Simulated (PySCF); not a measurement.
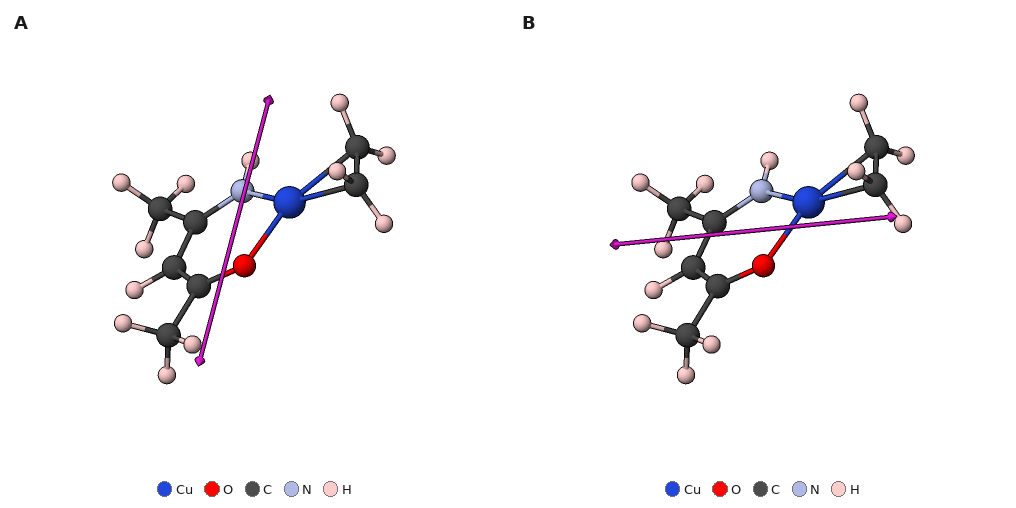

The double arrows show the directions of two transition dipoles from the ground state (lengths mean nothing). Charge 0, singlet. The computed structure is the end point of a PBE0-D3(BJ)/def2-SVP optimisation. No frequency run is at hand to confirm it as a minimum. Other spin states may lie lower. Properties computed with TDDFT CAM-B3LYP/def2-SVPD, vertical, gas phase, core orbitals frozen in the response (PySCF 2.14.0).

Question: One belongs to singlet state 1 and one to singlet state 11. Which is which?

Answer: A: state 1, 4.65 eV (267 nm), oscillator strength 0.21, mainly HOMO → LUMO (weight 0.92).
B: state 11, 6.02 eV (206 nm), oscillator strength 0.12, mainly HOMO−1 → LUMO+2 (weight 0.64).

Run time: the TDDFT CAM-B3LYP/def2-SVPD run behind this (22 atoms in its input) took 2.3 min on 2 threads of Intel Xeon Platinum 8559C, with a peak memory of 2.3 GiB. The host was shared, so the time is rough.
